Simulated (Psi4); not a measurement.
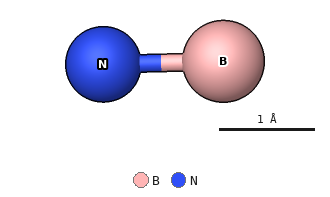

The structure as given in the input (ball-and-stick view, seen at a tilt). Bond lengths as drawn: B–N 1.27 Å.

## Run report: BN, field calculation

System: BN (boron nitride), multiplicity 3.
Method: MP3/pcSseg-1, UHF, in an applied electric field (Psi4 1.11).

The geometry comes from this level: GFN2-xTB.

The input (calc.dat):
```
memory 1600 mb

molecule system {
  0 3
  B      0.00000000     0.00000000     0.00000000
  N      0.00000000     0.00000000     2.39698531
  units au
  symmetry c1
  no_reorient
  no_com
}

set {
  basis pcSseg-1
  reference uhf
  scf_type df
  freeze_core true
  mp_type df
  perturb_h true
  perturb_with dipole
  perturb_dipole [0.0, 0.001, 0.0]
}

energy_value, wavefunction = energy('mp3', return_wfn=True)
print_variables()
```

Command:
```bash
psi4 calc.dat calc.out -n 1
```

Log:
```
Psi4 1.11 release

    For method 'MP3', SCF Algorithm Type (re)set to DISK_DF.

   => Loading Basis Set <=

    Name: PCSSEG-1
    Role: ORBITAL
    Keyword: BASIS

         ---------------------------------------------------------
                                   SCF
                              UHF Reference
                        1 Threads,   1525 MiB Core
         ---------------------------------------------------------

  ==> Geometry <==

    Molecular point group: c1
    Full point group: C_inf_v

    Geometry (in Bohr), charge = 0, multiplicity = 3:

       Center              X                  Y                   Z               Mass
    ------------   -----------------  -----------------  -----------------  -----------------
         B            0.000000000000     0.000000000000     0.000000000000    11.009305360000
         N            0.000000000000     0.000000000000     2.396985310000    14.003074004430

  Running in c1 symmetry.

  Rotational constants: A = ************  B =      0.74824  C =      0.74824 [cm^-1]
  Rotational constants: A = ************  B =  22431.62856  C =  22431.62856 [MHz]
  Nuclear repulsion =   14.601674801252747

  Charge       = 0
  Multiplicity = 3
  Electrons    = 12
  Nalpha       = 7
  Nbeta        = 5

  ==> Algorithm <==

  SCF Algorithm Type is DISK_DF.
  DIIS enabled.
  MOM disabled.
  Fractional occupation disabled.
  Guess Type is SAD.
  Energy threshold   = 1.00e-08
  Density threshold  = 1.00e-08
  Integral threshold = 1.00e-12

  ==> Primary Basis <==

  Basis Set: PCSSEG-1
    Blend: PCSSEG-1
    Number of shells: 14
    Number of basis functions: 34
    Number of Cartesian functions: 36
    Spherical Harmonics?: true
    Max angular momentum: 2

   => Loading Basis Set <=

    Name: (PCSSEG-1 AUX)
    Role: JKFIT
    Keyword: DF_BASIS_SCF

  ==> Integral Setup <==

  ==> DiskDFJK: Density-Fitted J/K Matrices <==

    J tasked:                  Yes
    K tasked:                  Yes
    wK tasked:                  No
    Integrals threads:           1
    Memory [MiB]:             1144
    Algorithm:                Core
    Integral Cache:           SAVE
    Schwarz Cutoff:          1E-12
    Fitting Condition:       1E-10

   => Auxiliary Basis Set <=

  Basis Set: (PCSSEG-1 AUX)
    Blend: DEF2-UNIVERSAL-JKFIT
    Number of shells: 50
    Number of basis functions: 152
    Number of Cartesian functions: 182
    Spherical Harmonics?: true
    Max angular momentum: 4

  Perturbing V by 0.001000 mu(y).
  Minimum eigenvalue in the overlap matrix is 1.7814068102E-02.
  Reciprocal condition number of the overlap matrix is 5.1825087901E-03.
    Using symmetric orthogonalization.

  ==> Pre-Iterations <==

  SCF Guess: Superposition of Atomic Densities via on-the-fly atomic UHF (no occupation information).

   -------------------------
    Irrep   Nso     Nmo
   -------------------------
     A         34      34
   -------------------------
    Total      34      34
   -------------------------

  ==> Iterations <==

                           Total Energy        Delta E     RMS |[F,P]|

   @DF-UHF iter SAD:   -77.92042818848441   -7.79204e+01   0.00000e+00
   @DF-UHF iter   1:   -78.91175964222710   -9.91331e-01   1.00041e-02 DIIS/ADIIS
   @DF-UHF iter   2:   -78.94849526366193   -3.67356e-02   6.84122e-03 DIIS/ADIIS
   @DF-UHF iter   3:   -78.97414055407117   -2.56453e-02   7.66422e-04 DIIS/ADIIS
   @DF-UHF iter   4:   -78.97521258795305   -1.07203e-03   2.98146e-04 DIIS/ADIIS
   @DF-UHF iter   5:   -78.97557462522849   -3.62037e-04   2.04470e-04 DIIS/ADIIS
   @DF-UHF iter   6:   -78.97582072069983   -2.46095e-04   1.42267e-04 DIIS/ADIIS
   @DF-UHF iter   7:   -78.97598829927790   -1.67579e-04   8.61670e-05 DIIS
   @DF-UHF iter   8:   -78.97606564996752   -7.73507e-05   3.02099e-05 DIIS
   @DF-UHF iter   9:   -78.97607335772969   -7.70776e-06   4.28751e-06 DIIS
   @DF-UHF iter  10:   -78.97607341299504   -5.52653e-08   1.44509e-06 DIIS
   @DF-UHF iter  11:   -78.97607342002468   -7.02964e-09   8.34648e-07 DIIS
   @DF-UHF iter  12:   -78.97607342274915   -2.72448e-09   4.46523e-07 DIIS
   @DF-UHF iter  13:   -78.97607342386590   -1.11675e-09   2.11869e-07 DIIS
   @DF-UHF iter  14:   -78.97607342411713   -2.51234e-10   1.60489e-07 DIIS
   @DF-UHF iter  15:   -78.97607342428938   -1.72250e-10   1.32830e-07 DIIS
   @DF-UHF iter  16:   -78.97607342456845   -2.79073e-10   7.55802e-08 DIIS
   @DF-UHF iter  17:   -78.97607342467701   -1.08557e-10   1.53950e-08 DIIS
   @DF-UHF iter  18:   -78.97607342467822   -1.20792e-12   5.54906e-09 DIIS
  Energy and wave function converged.

  ==> Post-Iterations <==

   @Spin Contamination Metric:   3.471614868E-02
   @S^2 Expected:                2.000000000E+00
   @S^2 Observed:                2.034716149E+00
   @S   Expected:                1.000000000E+00
   @S   Observed:                1.000000000E+00

    Orbital Energies [Eh]
    ---------------------

    Alpha Occupied:

       1A    -15.586013     2A     -7.686657     3A     -1.155666
       4A     -0.588327     5A     -0.517946     6A     -0.494158
       7A     -0.445615

    Alpha Virtual:

       8A      0.094992     9A      0.126257    10A      0.220736
      11A      0.356911    12A      0.362068    13A      0.371105
      14A      0.752850    15A      0.869060    16A      0.917815
      17A      0.921662    18A      1.355940    19A      1.638277
      20A      1.641220    21A      1.641296    22A      1.669245
      23A      2.029596    24A      2.165217    25A      2.179110
      26A      2.296222    27A      2.297187    28A      2.601876
      29A      2.829705    30A      2.873030    31A      3.200308
      32A      4.832180    33A      4.888691    34A      5.534369

    Beta Occupied:

       1A    -15.570207     2A     -7.653410     3A     -1.046664
       4A     -0.519200     5A     -0.444996

    Beta Virtual:

       6A      0.003894     7A      0.009987     8A      0.164070
       9A      0.226109    10A      0.248730    11A      0.425367
      12A      0.446749    13A      0.476670    14A      0.770220
      15A      0.910941    16A      0.974957    17A      0.992793
      18A      1.383584    19A      1.713567    20A      1.713943
      21A      1.726205    22A      1.742937    23A      2.094588
      24A      2.206750    25A      2.210361    26A      2.352410
      27A      2.353392    28A      2.670005    29A      2.889821
      30A      2.895601    31A      3.229597    32A      4.881367
      33A      4.905696    34A      5.554304

    Final Occupation by Irrep:
              A
    DOCC [     5 ]
    SOCC [     2 ]
    NA   [     7 ]
    NB   [     5 ]

  @DF-UHF Final Energy:   -78.97607342467822

   => Energetics <=

    Nuclear Repulsion Energy =             14.6016748012527469
    One-Electron Energy =                -135.4466363422641848
    Two-Electron Energy =                  41.8688881163332240
    Total Energy =                        -78.9760734246782192

  UHF NO Occupations:
  HONO-2 :    5  A 1.9836238
  HONO-1 :    6  A 1.0000000
  HONO-0 :    7  A 1.0000000
  LUNO+0 :    8  A 0.0163762
  LUNO+1 :    9  A 0.0008736
  LUNO+2 :   10  A 0.0002422
  LUNO+3 :   11  A 0.0000005

Computation Completed

Properties will be evaluated at   0.000000,   0.000000,   0.000000 [a0]

Properties computed using the SCF density matrix

 Multipole Moments:

 ------------------------------------------------------------------------------------
     Multipole            Electronic (a.u.)      Nuclear  (a.u.)        Total (a.u.)
 ------------------------------------------------------------------------------------

 L = 1.  Multiply by 2.5417464519 to convert [e a0] to [Debye]
 Dipole X            :         -0.0000000            0.0000000           -0.0000000
 Dipole Y            :         -0.0118293            0.0000000           -0.0118293
 Dipole Z            :        -17.8353636           16.7788972           -1.0564664
 Magnitude           :                                                    1.0565327

 ------------------------------------------------------------------------------------

	total time  =          1 seconds =       0.02 minutes
  Constructing Basis Sets for DFOCC...

   => Loading Basis Set <=

    Name: (PCSSEG-1 AUX)
    Role: JKFIT
    Keyword: DF_BASIS_SCF

   => Loading Basis Set <=

    Name: (PCSSEG-1 AUX)
    Role: RIFIT
    Keyword: DF_BASIS_CC

  Module DFOCC Options:
  ----------------------------------------------------------------------------
  ACTIVE                        => (empty)
  BASIS_RELATIVISTIC            => (empty)
  BENCH                         => (empty)
  CC_DIIS_MAX_VECS              => (empty)
  CC_DIIS_MIN_VECS              => (empty)
  CC_LAMBDA                     => (empty)
  CC_MAXITER                    => (empty)
  CC_TYPE                       => (empty)
  CHOLESKY                      => FALSE           !
  CHOLESKY_TOLERANCE            => (empty)
  CI_TYPE                       => (empty)
  COMPUT_S2                     => (empty)
  CUBEPROP_BASIS_FUNCTIONS      => (empty)
  CUBEPROP_FILEPATH             => (empty)
  CUBEPROP_ISOCONTOUR_THRESHOLD => (empty)
  CUBEPROP_ORBITALS             => (empty)
  CUBEPROP_TASKS                => (empty)
  CUBIC_BASIS_TOLERANCE         => (empty)
  CUBIC_BLOCK_MAX_POINTS        => (empty)
  CUBIC_GRID_OVERAGE            => (empty)
  CUBIC_GRID_SPACING            => (empty)
  CUTOFF                        => (empty)
  DDX                           => (empty)
  DEBUG                         => (empty)
  DERTYPE                       => (empty)
  DF_BASIS_CC                   => (empty)
  DIE_IF_NOT_CONVERGED          => (empty)
  DKH_ORDER                     => (empty)
  DOCC                          => (empty)
  DO_DIIS                       => (empty)
  DO_LEVEL_SHIFT                => (empty)
  DO_SCS                        => FALSE           !
  DO_SOS                        => FALSE           !
  E3_SCALE                      => (empty)
  EKT_IP                        => (empty)
  EXTERNAL_POTENTIAL_SYMMETRY   => (empty)
  E_CONVERGENCE                 => 1e-06           !
  FREEZE_CORE                   => TRUE            !
  FREEZE_CORE_POLICY            => (empty)
  FROZEN_DOCC                   => (empty)
  FROZEN_UOCC                   => (empty)
  HESS_TYPE                     => (empty)
  INTEGRAL_CUTOFF               => (empty)
  INTEGRAL_PACKAGE              => (empty)
  LEVEL_SHIFT                   => (empty)
  LINEQ_SOLVER                  => (empty)
  LITERAL_CFOUR                 => (empty)
  LS_THC_BASIS_TOLERANCE        => (empty)
  LS_THC_DF                     => (empty)
  LS_THC_PRUNING_SCHEME         => (empty)
  LS_THC_RADIAL_POINTS          => (empty)
  LS_THC_SPHERICAL_POINTS       => (empty)
  LS_THC_S_EPSILON              => (empty)
  LS_THC_WEIGHTS_TOLERANCE      => (empty)
  MAT_NUM_COLUMN_PRINT          => (empty)
  MAX_MOGRAD_CONVERGENCE        => (empty)
  MAX_RADIAL_MOMENT             => (empty)
  MBIS_D_CONVERGENCE            => (empty)
  MBIS_MAXITER                  => (empty)
  MBIS_PRUNING_SCHEME           => (empty)
  MBIS_RADIAL_POINTS            => (empty)
  MBIS_SPHERICAL_POINTS         => (empty)
  MOLDEN_WITH_VIRTUAL           => (empty)
  MOLDEN_WRITE                  => (empty)
  MO_DIIS_NUM_VECS              => (empty)
  MO_MAXITER                    => (empty)
  MO_STEP_MAX                   => (empty)
  MP2_AMP_TYPE                  => (empty)
  MP2_OS_SCALE                  => (empty)
  MP2_SOS_SCALE                 => (empty)
  MP2_SOS_SCALE2                => (empty)
  MP2_SS_SCALE                  => (empty)
  MP2_TYPE                      => (empty)
  MP_TYPE                       => DF              !
  NAT_ORBS                      => FALSE           !
  NUM_FROZEN_DOCC               => (empty)
  NUM_FROZEN_UOCC               => (empty)
  NUM_GPUS                      => (empty)
  OCC_ORBS_PRINT                => (empty)
  OEPROP                        => (empty)
  OO_SCALE                      => (empty)
  OPT_METHOD                    => (empty)
  ORBITAL_OPTIMIZER_PACKAGE     => (empty)
  ORB_OPT                       => FALSE           !
  ORB_RESP_SOLVER               => (empty)
  ORTH_TYPE                     => (empty)
  PARENT_SYMMETRY               => (empty)
  PCG_BETA_TYPE                 => (empty)
  PCG_CONVERGENCE               => (empty)
  PCG_MAXITER                   => (empty)
  PCM                           => (empty)
  PE                            => (empty)
  PPL_TYPE                      => (empty)
  PRINT                         => (empty)
  PRINT_NOONS                   => (empty)
  PROPERTIES                    => (empty)
  PROPERTIES_ORIGIN             => (empty)
  PUREAM                        => (empty)
  QCHF                          => (empty)
  QC_MODULE                     => (empty)
  RAS1                          => (empty)
  RAS2                          => (empty)
  RAS3                          => (empty)
  RAS4                          => (empty)
  READ_SCF_3INDEX               => (empty)
  REGULARIZATION                => (empty)
  REG_PARAM                     => (empty)
  RELATIVISTIC                  => (empty)
  REMP_A                        => (empty)
  RESTRICTED_DOCC               => (empty)
  RESTRICTED_UOCC               => (empty)
  RMS_MOGRAD_CONVERGENCE        => (empty)
  R_CONVERGENCE                 => (empty)
  SCF_TYPE                      => DISK_DF         !
  SCREENING                     => (empty)
  SCS_TYPE                      => (empty)
  SOCC                          => (empty)
  SOS_TYPE                      => (empty)
  TRIPLES_IABC_TYPE             => (empty)
  WFN                           => (empty)
  WFN_TYPE                      => DF-OMP3         !
  WRITER_FILE_LABEL             => (empty)
  ZORA_BASIS_TOLERANCE          => (empty)
  ZORA_NR_DEBUG                 => (empty)
  ZORA_PRUNING_SCHEME           => (empty)
  ZORA_RADIAL_POINTS            => (empty)
  ZORA_SPHERICAL_POINTS         => (empty)

	For this residual convergence, default PCG convergence is:     1.00e-07
	For this energy convergence, default residual convergence is:     3.16e-07

 ==============================================================================
 ==============================================================================
 ==============================================================================

                     DF-MP3

 ==============================================================================
 ==============================================================================
 ==============================================================================

	MO spaces...

	 FC   AOCC   BOCC  AVIR   BVIR   FV
	------------------------------------------
	  2     5     3    27     29     0

	Number of basis functions in the DF-CC basis:  96

	Total memory requirement for DF+CC int:      1.21 MB

	Computing DF-MP2 energy ...
	=======================================================================
	Nuclear Repulsion Energy (a.u.)    :    14.60167480125275
	DF-HF Energy (a.u.)                :   -78.97607342467822
	REF Energy (a.u.)                  :   -78.97607342467822
	Alpha-Alpha Contribution (a.u.)    :    -0.03681531454004
	Alpha-Beta Contribution (a.u.)     :    -0.13348405127096
	Beta-Beta Contribution (a.u.)      :    -0.01283344996652
	Scaled_SS Correlation Energy (a.u.):    -0.01654958816885
	Scaled_OS Correlation Energy (a.u.):    -0.16018086152515
	DF-SCS-MP2 Total Energy (a.u.)     :   -79.15280387437221
	DF-SOS-MP2 Total Energy (a.u.)     :   -79.14960269133047
	DF-SCS(N)-MP2 Total Energy (a.u.)  :   -79.06345525020976
	DF-MP2 Correlation Energy (a.u.)   :    -0.18313281577752
	DF-MP2 Total Energy (a.u.)         :   -79.15920624045573
	=======================================================================

	=======================================================================
	================ MP3 FINAL RESULTS ====================================
	=======================================================================
	Nuclear Repulsion Energy (a.u.)    :    14.60167480125275
	SCF Energy (a.u.)                  :   -78.97607342467822
	REF Energy (a.u.)                  :   -78.97607342467822
	Alpha-Alpha Contribution (a.u.)    :    -0.03629411605933
	Alpha-Beta Contribution (a.u.)     :    -0.14693179020998
	Beta-Beta Contribution (a.u.)      :    -0.01184018921754
	3rd Order Energy (a.u.)            :    -0.01193327970934
	DF-MP2.5 Correlation Energy (a.u.) :    -0.18909945563218
	DF-MP2.5 Total Energy (a.u.)       :   -79.16517288031039
	DF-MP3 Correlation Energy (a.u.)   :    -0.19506609548686
	DF-MP3 Total Energy (a.u.)         :   -79.17113952016507
	=======================================================================

	total time  =          0 seconds =       0.00 minutes

  Variable Map:
  ----------------------------------------------------------------------------
  "CURRENT CORRELATION ENERGY"             =>      -0.195066095487
  "CURRENT ENERGY"                         =>     -79.171139520165
  "CURRENT REFERENCE ENERGY"               =>     -78.976073424678
  "DD SOLVATION ENERGY"                    =>       0.000000000000
  "HF KINETIC ENERGY"                      =>      79.162447815335
  "HF POTENTIAL ENERGY"                    =>    -158.138521240013
  "HF TOTAL ENERGY"                        =>     -78.976073424678
  "HF VIRIAL RATIO"                        =>       1.997645671707
  "MP2 CORRELATION ENERGY"                 =>      -0.183132815778
  "MP2 DOUBLES ENERGY"                     =>      -0.183132815778
  "MP2 OPPOSITE-SPIN CORRELATION ENERGY"   =>      -0.133484051271
  "MP2 SAME-SPIN CORRELATION ENERGY"       =>      -0.049648764507
  "MP2 SINGLES ENERGY"                     =>       0.000000000000
  "MP2 TOTAL ENERGY"                       =>     -79.159206240456
  "MP2.5 CORRELATION ENERGY"               =>      -0.189099455632
  "MP2.5 DOUBLES ENERGY"                   =>      -0.189099455632
  "MP2.5 OPPOSITE-SPIN CORRELATION ENERGY" =>      -0.140207920740
  "MP2.5 SAME-SPIN CORRELATION ENERGY"     =>      -0.048891534892
  "MP2.5 SINGLES ENERGY"                   =>       0.000000000000
  "MP2.5 TOTAL ENERGY"                     =>     -79.165172880310
  "MP3 CORRELATION ENERGY"                 =>      -0.195066095487
  "MP3 DOUBLES ENERGY"                     =>      -0.195066095487
  "MP3 OPPOSITE-SPIN CORRELATION ENERGY"   =>      -0.146931790210
  "MP3 SAME-SPIN CORRELATION ENERGY"       =>      -0.048134305277
  "MP3 SINGLES ENERGY"                     =>       0.000000000000
  "MP3 TOTAL ENERGY"                       =>     -79.171139520165
  "NUCLEAR REPULSION ENERGY"               =>      14.601674801253
  "ONE-ELECTRON ENERGY"                    =>    -135.446636342264
  "PCM POLARIZATION ENERGY"                =>       0.000000000000
  "PE ENERGY"                              =>       0.000000000000
  "SCF ITERATION ENERGY"                   =>     -78.976073424678
  "SCF ITERATIONS"                         =>      18.000000000000
  "SCF TOTAL ENERGY"                       =>     -78.976073424678
  "SCS(N)-MP2 CORRELATION ENERGY"          =>      -0.087381825532
  "SCS(N)-MP2 TOTAL ENERGY"                =>     -79.063455250210
  "SCS-MP2 CORRELATION ENERGY"             =>      -0.176730449694
  "SCS-MP2 TOTAL ENERGY"                   =>     -79.152803874372
  "SOS-MP2 CORRELATION ENERGY"             =>      -0.173529266652
  "SOS-MP2 TOTAL ENERGY"                   =>     -79.149602691330
  "TWO-ELECTRON ENERGY"                    =>      41.868888116333

  Array Variable Map:
  ----------------------------------------------------------------------------
  "CURRENT DIPOLE"                         =>      -0.000000000001 ... -1.056466429688 1 by 3
  "SCF DIPOLE"                             =>      -0.000000000001 ... -1.056466429688 1 by 3
  "SCF TOTAL ENERGIES"                     =>     -77.920428188484 ... -78.976073424678 1 by 19

    Psi4 run time: 0:00:00.50
```

Results in brief:

- outcome: converged
- total energy: −79.171140 hartree
- SCF energy: −78.976073 hartree
- MP2 energy: −79.159206 hartree
- correlation energy: −0.195066 hartree
- basis functions: 34
- ⟨S²⟩: 2.035
- hardware: 1 thread of AMD EPYC (Zen 5), 16 GiB of memory available, shared host
- wall time: 1 s
- peak memory: 0.19 GiB
